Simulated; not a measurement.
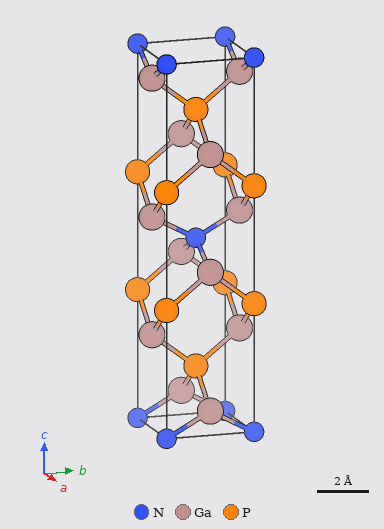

The image is a ball-and-stick drawing of a crystal, viewed slightly off an axis. The frame is the conventional unit cell; atoms at its boundary are shown with their periodic copies.

Ga₃P₂N, space group I-4m2 (No. 119), a = 3.65 Å, b = 3.65 Å, c = 15.26 Å, α = 90.00°, β = 90.00°, γ = 90.00°.

Computational set-up: difference of finished runs, DFT, r2SCAN, plane waves, PAW, a 500 eV plane-wave basis.

### Does it come out as a metal, or with a gap?

A semiconductor at this level, with a gap of 0.61 eV.

The model was built from a structure type filled with these elements by a generator (whether the compound takes this form wasn't checked). Earlier steps of the study, as a rule a relaxation of our own, may have changed the cell and positions, so they can lie some per cent off the listed ones. It was run through an electronic-structure code as a DFT input.
